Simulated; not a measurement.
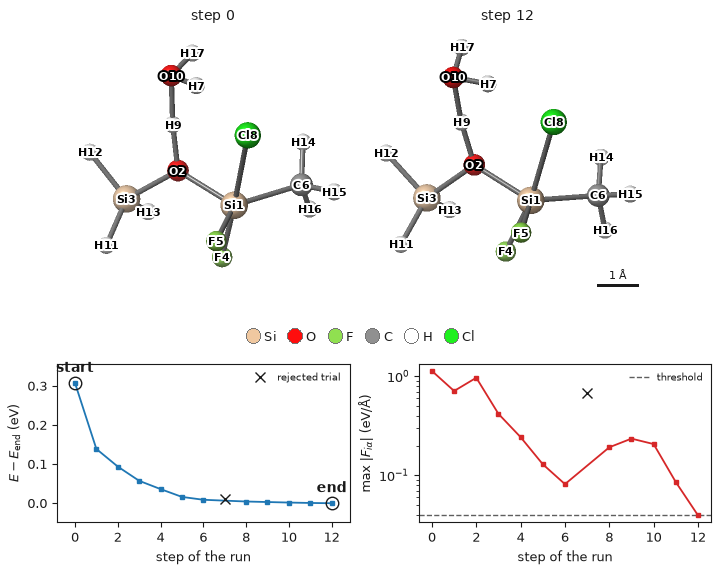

First and last geometry of a constrained relaxation of CH₉ClF₂O₂Si₂, with the history of the run. The picture is a ball-and-stick view, seen at a tilt.

The reaction that was planned forms Si1–Cl8, H7–O10, O2–H9 and breaks Si1–O2, H7–Cl8, H9–O10 (atoms numbered from 1 in input order).

These are results of an electronic-structure code, RKS PBE0-D4/def2-SVP, not measurements.

Input file:
```yaml
crystal:
  periodic: [false, false, false]
  atoms:
    - {symbol: Si, position_ang: [-0.632500, 0.817100, 0.560100]}
    - {symbol: O, position_ang: [0.303100, 0.097100, -0.696900]}
    - {symbol: Si, position_ang: [-0.005200, 0.269300, -2.336200]}
    - {symbol: F, position_ang: [-1.891700, 1.108000, -0.463900]}
    - {symbol: F, position_ang: [-0.295200, 2.388000, 0.607900]}
    - {symbol: C, position_ang: [-1.547100, -0.390100, 1.697800]}
    - {symbol: H, position_ang: [2.330500, -0.444600, 0.898700]}
    - {symbol: Cl, position_ang: [1.254600, 0.624200, 2.018600]}
    - {symbol: H, position_ang: [1.306300, -0.459700, -0.392300]}
    - {symbol: O, position_ang: [2.366100, -1.021400, 0.055500]}
    - {symbol: H, position_ang: [-0.109800, 1.680900, -2.653200]}
    - {symbol: H, position_ang: [1.208200, -0.368300, -2.845100]}
    - {symbol: H, position_ang: [-1.210400, -0.502400, -2.599200]}
    - {symbol: H, position_ang: [-1.017600, -1.327600, 1.833100]}
    - {symbol: H, position_ang: [-1.670700, 0.049600, 2.682200]}
    - {symbol: H, position_ang: [-2.535200, -0.601100, 1.302500]}
    - {symbol: H, position_ang: [2.146600, -1.919200, 0.330300]}
basis:
  gaussian: {orbitals: def2-SVP}
hamiltonian: {xc: pbe0, dispersion: d4}
relax: {f_tol: 0.04, max_steps: 150, escape_saddle: false, constraints: [{distance: [0, 7]}, {distance: [6, 9]}, {distance: [1, 8]}, {distance: [0, 1]}, {distance: [6, 7]}, {distance: [8, 9]}]}
```

Launched with:
```bash
dft run in.yaml --threads 4 --pin off --events-out ev --progress --plain --max-ram 46080MiB --backend cuda --devices 0, --max-vram 37GiB
```

**Read the history and describe the run.**

It converged. The energy falls by 0.307 eV in 11 accepted moves (12 points after the start). The largest force component left free by the constraints goes from 1.1 to 0.04 eV/Å. The line search rejected the trial step at point 7 of the run, counted from 0. The largest move after the best rigid fit is that of H17, 0.72 Å. Largest moves by element: H 0.72 Å, Cl 0.55 Å, O 0.47 Å, F 0.36 Å, C 0.27 Å, Si 0.20 Å. Some distances before and after: Si3–F4 2.787 → 2.419 Å, O2–Si3 1.677 → 1.747 Å, Si1–F4 1.649 → 1.701 Å, Si1–C6 1.894 → 1.852 Å. Bond angles that change, for instance: F5–Si1–C6 134.9° → 122.8°, O2–Si1–C6 115.7° → 123.8°, O2–Si1–F4 92.0° → 84.9°.

```tsv
step	E − E(0), eV	largest force component, eV/Å	note
0	0.0000	1.1319	
1	-0.1687	0.7110	
2	-0.2137	0.9673	
3	-0.2501	0.4179	
4	-0.2713	0.2431	
5	-0.2913	0.1296	
6	-0.2986	0.0816	
7	-0.2963	0.6825	rejected
8	-0.3031	0.1921	
9	-0.3044	0.2350	
10	-0.3057	0.2070	
11	-0.3068	0.0856	
12	-0.3075	0.0396
```

The PBE0-D4/def2-SVP run behind this (17 atoms in its input) took 24 s of wall time on one NVIDIA H100 GPU, with 4 threads of AMD EPYC 7R13. The host and GPU were shared with other jobs. The program was a development build.
